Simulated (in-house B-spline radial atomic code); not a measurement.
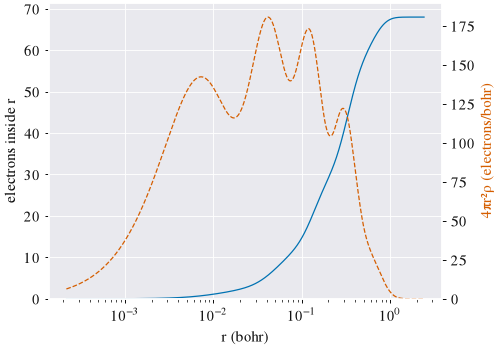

System: the U²⁴⁺ ion, configuration [Xe] 4f14. The calculation used an in-house B-spline radial code at this level: scalar-relativistic (spin-free one-electron X2C) Hartree-Fock, spin-polarised, average of configuration, Fermi nucleus, basis-set limit. Radial functions and radii carry no picture-change correction.

```
Z = 92
electrons = 68.0
configuration = [Xe] 4f14
hamiltonian = x2c
method = hf
spin_polarised = True
nucleus = fermi
rms_radius = 5.8571
mass_number = 238
atomic_mass = 238.050786936
speed_of_light = 137.035999084
```

The plot shows the number of electrons inside radius r (solid) and the radial density 4πr²ρ (dashed).

> Read the plot.

The count levels off at 68 electrons. Half of them lie within 0.246 bohr, 90 % within 0.599 bohr and 99 % within 0.976 bohr. The radial density has minima at 0.017, 0.074 and 0.21 bohr, where the count stands at 2.0, 10.9 and 30.4; these part the shells that the density resolves.

The run behind this took 0.43 s on one thread (processor not recorded).
